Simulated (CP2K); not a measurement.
# Inner-shell spectrum of 2-aminopyridine, part 2 of 3

Aim: the absorption lines of gas-phase 2-aminopyridine (C K edge), atom by atom, and how they depend on functional, basis and the core-level correction.

CP2K 2026.2; core excitations of 2-aminopyridine by linear-response TDDFT with core-valence separation.

So far. Step 2 (Geometry): The optimisation converged. Bond lengths (Å): N1–C2 1.386, C2–C3 1.412, C2–N7 1.348, C3–C4 1.388, C4–C5 1.401, C5–C6 1.395, C6–N7 1.344, N–H 1.014 to 1.016, C–H 1.089 to 1.093.

## Step 4: GW2X correction, C K edge

Level of this step: core excitations by linear-response TDDFT with core-valence separation, all-electron GAPW, PBEh(45%), GW2X correction of the core level (CP2K).

Changed: GW2X switched on. The orbitals of the earlier run with this functional and basis are copied in, so most of the SCF is skipped.

Input file run.inp:

```
&GLOBAL
  PROJECT mol
  RUN_TYPE ENERGY
  PRINT_LEVEL LOW
  PREFERRED_DIAG_LIBRARY SCALAPACK
&END GLOBAL
&FORCE_EVAL
  &DFT
    BASIS_SET_FILE_NAME EMSL_BASIS_SETS
    POTENTIAL_FILE_NAME POTENTIAL
    AUTO_BASIS RI_XAS MEDIUM
    CHARGE 0
    &MGRID
      CUTOFF 300
      REL_CUTOFF 50
      NGRIDS 5
    &END MGRID
    &QS
      METHOD GAPW
    &END QS
    &POISSON
      PERIODIC NONE
      PSOLVER WAVELET
    &END POISSON
    &SCF
      SCF_GUESS RESTART
      EPS_SCF 1.0E-07
      MAX_SCF 60
    &END SCF
    &XC
      &XC_FUNCTIONAL
        &HYB_GGA_XC_PBEH
          _BETA 0.45
        &END HYB_GGA_XC_PBEH
      &END XC_FUNCTIONAL
      &HF
        FRACTION 0.45
        &MEMORY
          MAX_MEMORY 4800
        &END MEMORY
      &END HF
    &END XC
    &XAS_TDP
      &DONOR_STATES
        DEFINE_EXCITED BY_INDEX
        ATOM_LIST 2 3 4 5 6
        STATE_TYPES 1s 1s 1s 1s 1s
        N_SEARCH 7
        LOCALIZE
      &END DONOR_STATES
      TAMM_DANCOFF T
      N_EXCITED 30
      GRID C 150 200
      &KERNEL
        RI_REGION 3
        &XC_FUNCTIONAL
          &HYB_GGA_XC_PBEH
            _BETA 0.45
          &END HYB_GGA_XC_PBEH
        &END XC_FUNCTIONAL
        &EXACT_EXCHANGE
          FRACTION 0.45
        &END EXACT_EXCHANGE
      &END KERNEL
      &GW2X
      &END GW2X
    &END XAS_TDP
    &LOCALIZE
    &END LOCALIZE
  &END DFT
  &SUBSYS
    &CELL
      ABC 14 14 14
      PERIODIC NONE
    &END CELL
    &TOPOLOGY
      &CENTER_COORDINATES
      &END CENTER_COORDINATES
    &END TOPOLOGY
    &COORD
      N     2.306245   -0.232383    0.218770
      C     0.930165   -0.154187    0.074935
      C     0.241935    1.072519    0.201561
      C    -1.142885    1.065755    0.102124
      C    -1.813863   -0.146202   -0.109435
      C    -1.042189   -1.302907   -0.219069
      N     0.299395   -1.325653   -0.139388
      H     2.702253   -1.105015   -0.118901
      H     2.844985    0.595256   -0.009659
      H     0.790370    1.998330    0.378419
      H    -1.698464    1.999788    0.192393
      H    -2.898633   -0.192561   -0.186930
      H    -1.519314   -2.272740   -0.384818
    &END COORD
    &KIND N
      BASIS_SET aug-cc-pVDZ
      POTENTIAL ALL
    &END KIND
    &KIND C
      BASIS_SET aug-cc-pVDZ
      POTENTIAL ALL
    &END KIND
    &KIND H
      BASIS_SET aug-cc-pVDZ
      POTENTIAL ALL
    &END KIND
  &END SUBSYS
&END FORCE_EVAL
```

Run with:

```sh
OMP_NUM_THREADS=2 cp2k.psmp -i run.inp -o run.out
```

Numbers of over 12 decimals in the logs are rounded to 6 here.

The program printed:

```text
 [... SCF ...]
 Total energy:                                              -303.361560
 [...]
  # Start of calculations for donor state of type 1s for atom   4 of kind C
    The following localized MO(s) have been associated with the donor state(s)
    based on the overlap with the components of a minimal STO basis:
                                             Spin   MO index     overlap(sum)
                                                1          5          0.97974
    The next best overlap for spin 1 is 0.00000 for MO with index    1
    Mulliken population analysis retricted to the associated MO(s) yields:
                                                  Spin  MO index     charge
                                                     1         5      0.978
    - GW2X correction for donor MO with spin  1 and MO index    5:
                             iteration                convergence (eV)
                                     1                       11.138247
                                     2                        2.091886
                                     3                        0.028702
                                     4                        0.000005
      Final GW2X shift for this donor MO (eV):   5.846420
    Calculations done:
    First singlet XAS excitation energy (eV):                287.074537
    Ionization potentials for XPS (GW2X):                    292.358011
  # Start of calculations for donor state of type 1s for atom   5 of kind C
    The following localized MO(s) have been associated with the donor state(s)
    based on the overlap with the components of a minimal STO basis:
                                             Spin   MO index     overlap(sum)
                                                1          7          0.98008
    The next best overlap for spin 1 is 0.00000 for MO with index    1
    Mulliken population analysis retricted to the associated MO(s) yields:
                                                  Spin  MO index     charge
                                                     1         7      0.979
    - GW2X correction for donor MO with spin  1 and MO index    7:
                             iteration                convergence (eV)
[...]
Final GW2X shift for this donor MO (eV):   5.693941
    Calculations done:
    First singlet XAS excitation energy (eV):                287.461536
    Ionization potentials for XPS (GW2X):                    291.578303
  # Computing the RI 3-center Exchange integrals for batch    2(/   3) of 1 atoms of kind: C
  # Start of calculations for donor state of type 1s for atom   6 of kind C
    The following localized MO(s) have been associated with the donor state(s)
    based on the overlap with the components of a minimal STO basis:
                                             Spin   MO index     overlap(sum)
[...]
The next best overlap for spin 1 is 0.00000 for MO with index    1
    Mulliken population analysis retricted to the associated MO(s) yields:
                                                  Spin  MO index     charge
[...]
- GW2X correction for donor MO with spin  1 and MO index    4:
                             iteration                convergence (eV)
[...]
Final GW2X shift for this donor MO (eV):   5.760367
    Calculations done:
    First singlet XAS excitation energy (eV):                287.457754
    Ionization potentials for XPS (GW2X):                    292.660397
  # Computing the RI 3-center Exchange integrals for batch    3(/   3) of 2 atoms of kind: C
  # Start of calculations for donor state of type 1s for atom   2 of kind C
    The following localized MO(s) have been associated with the donor state(s)
    based on the overlap with the components of a minimal STO basis:
                                             Spin   MO index     overlap(sum)
[...]
The next best overlap for spin 1 is 0.00000 for MO with index    1
    Mulliken population analysis retricted to the associated MO(s) yields:
                                                  Spin  MO index     charge
[...]
- GW2X correction for donor MO with spin  1 and MO index    3:
                             iteration                convergence (eV)
[...]
Final GW2X shift for this donor MO (eV):   5.726305
    Calculations done:
    First singlet XAS excitation energy (eV):                288.766528
    Ionization potentials for XPS (GW2X):                    293.760232
  # Start of calculations for donor state of type 1s for atom   3 of kind C
    The following localized MO(s) have been associated with the donor state(s)
    based on the overlap with the components of a minimal STO basis:
                                             Spin   MO index     overlap(sum)
                                                1          6          0.97955
    The next best overlap for spin 1 is 0.00000 for MO with index    1
    Mulliken population analysis retricted to the associated MO(s) yields:
                                                  Spin  MO index     charge
                                                     1         6      0.978
    - GW2X correction for donor MO with spin  1 and MO index    6:
                             iteration                convergence (eV)
[...]
3                        0.033694
                                     4                        0.000007
      Final GW2X shift for this donor MO (eV):   5.643310
    Calculations done:
    First singlet XAS excitation energy (eV):                287.148884
    Ionization potentials for XPS (GW2X):                    291.727369
  !===========================================================================!
  !     End of TDDFPT driven X-rays absorption spectroscopy calculations      !
  !===========================================================================!
 ENERGY| Total FORCE_EVAL ( QS ) energy [hartree]           -301.760472
```

Wall time 50 s (2 threads of Arm Neoverse V2, shared host); peak memory 2.8 GiB; 89 s of CPU time.

The closing ENERGY line (-301.760 Ha) differs from the SCF total energy (-303.362 Ha); it is printed after the GW2X step and isn't used here.

Against PBEh(45%) in aug-cc-pVDZ, the leading lines move by +5.73 eV (C2, to 288.77), +5.64 eV (C3, to 287.15), +5.84 eV (C4, to 287.07), +5.69 eV (C5, to 287.46) and +5.76 eV (C6, to 287.46).

```tsv
atom	GW2X shift (eV)	core ionisation energy (eV)	leading line (eV)	term value (eV)
C2	5.73	293.76	288.77	4.99
C3	5.64	291.73	287.15	4.58
C4	5.85	292.36	287.07	5.29
C5	5.69	291.58	287.46	4.12
C6	5.76	292.66	287.46	5.20
```

## Step 5: Another basis, C K edge

Changed: basis from aug-cc-pVDZ to aug-pc-1.

Input file run.inp:

```
&GLOBAL
  PROJECT mol
  RUN_TYPE ENERGY
  PRINT_LEVEL LOW
  PREFERRED_DIAG_LIBRARY SCALAPACK
&END GLOBAL
&FORCE_EVAL
  &DFT
    BASIS_SET_FILE_NAME EMSL_BASIS_SETS
    POTENTIAL_FILE_NAME POTENTIAL
    AUTO_BASIS RI_XAS MEDIUM
    CHARGE 0
    &MGRID
      CUTOFF 300
      REL_CUTOFF 50
      NGRIDS 5
    &END MGRID
    &QS
      METHOD GAPW
    &END QS
    &POISSON
      PERIODIC NONE
      PSOLVER WAVELET
    &END POISSON
    &SCF
      SCF_GUESS ATOMIC
      EPS_SCF 1.0E-07
      MAX_SCF 60
    &END SCF
    &XC
      &XC_FUNCTIONAL
        &HYB_GGA_XC_PBEH
          _BETA 0.45
        &END HYB_GGA_XC_PBEH
      &END XC_FUNCTIONAL
      &HF
        FRACTION 0.45
        &MEMORY
          MAX_MEMORY 4800
        &END MEMORY
      &END HF
    &END XC
    &XAS_TDP
      &DONOR_STATES
        DEFINE_EXCITED BY_INDEX
        ATOM_LIST 2 3 4 5 6
        STATE_TYPES 1s 1s 1s 1s 1s
        N_SEARCH 7
        LOCALIZE
      &END DONOR_STATES
      TAMM_DANCOFF T
      N_EXCITED 30
      GRID C 150 200
      &KERNEL
        RI_REGION 3
        &XC_FUNCTIONAL
          &HYB_GGA_XC_PBEH
            _BETA 0.45
          &END HYB_GGA_XC_PBEH
        &END XC_FUNCTIONAL
        &EXACT_EXCHANGE
          FRACTION 0.45
        &END EXACT_EXCHANGE
      &END KERNEL
    &END XAS_TDP
    &LOCALIZE
    &END LOCALIZE
  &END DFT
  &SUBSYS
    &CELL
      ABC 14 14 14
      PERIODIC NONE
    &END CELL
    &TOPOLOGY
      &CENTER_COORDINATES
      &END CENTER_COORDINATES
    &END TOPOLOGY
    &COORD
      N     2.306245   -0.232383    0.218770
      C     0.930165   -0.154187    0.074935
      C     0.241935    1.072519    0.201561
      C    -1.142885    1.065755    0.102124
      C    -1.813863   -0.146202   -0.109435
      C    -1.042189   -1.302907   -0.219069
      N     0.299395   -1.325653   -0.139388
      H     2.702253   -1.105015   -0.118901
      H     2.844985    0.595256   -0.009659
      H     0.790370    1.998330    0.378419
      H    -1.698464    1.999788    0.192393
      H    -2.898633   -0.192561   -0.186930
      H    -1.519314   -2.272740   -0.384818
    &END COORD
    &KIND N
      BASIS_SET aug-pc-1
      POTENTIAL ALL
    &END KIND
    &KIND C
      BASIS_SET aug-pc-1
      POTENTIAL ALL
    &END KIND
    &KIND H
      BASIS_SET aug-pc-1
      POTENTIAL ALL
    &END KIND
  &END SUBSYS
&END FORCE_EVAL
```

The program printed:

```text
 [... SCF ...]
 Total energy:                                              -303.273855
 [...]
  # Start of calculations for donor state of type 1s for atom   4 of kind C
    The following localized MO(s) have been associated with the donor state(s)
    based on the overlap with the components of a minimal STO basis:
                                             Spin   MO index     overlap(sum)
                                                1          5          0.98699
[...]
Mulliken population analysis retricted to the associated MO(s) yields:
                                                  Spin  MO index     charge
                                                     1         6      0.988
    Calculations done:
    First singlet XAS excitation energy (eV):                281.270444
  !===========================================================================!
  !     End of TDDFPT driven X-rays absorption spectroscopy calculations      !
  !===========================================================================!
 ENERGY| Total FORCE_EVAL ( QS ) energy [hartree]           -303.273855
```

It took 2 min on 2 threads; peak memory 2.6 GiB.

Against PBEh(45%) in aug-cc-pVDZ, the leading lines move by -0.24 eV (C2, to 282.80), -0.24 eV (C3, to 281.27), -0.26 eV (C4, to 280.97), -0.26 eV (C5, to 281.51) and -0.26 eV (C6, to 281.44); the strength of C2's goes from 0.0652 to 0.0687.

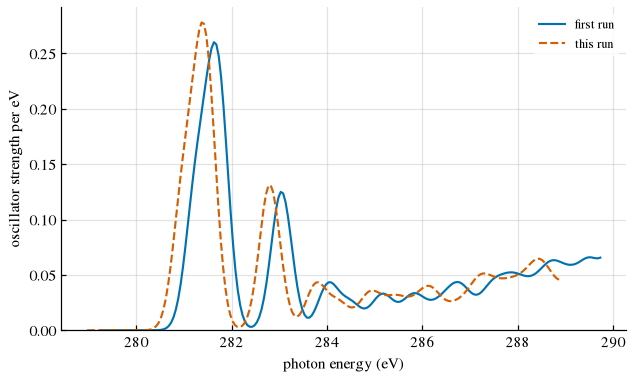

This run beside the first.

[end of part 2 of 3]

[Banner, clock and machine lines of the logs are left out without a mark of their own.]

[Logs are printed without paths, hosts, clocks, repeated set-up lines and the standing remarks that a program may print on its own settings, such as how far it seeks lower states.]

[Hosts, paths, dates, database ids (printed as entryN), source tags and the programs' standing remarks are cut or masked in the printed files.]
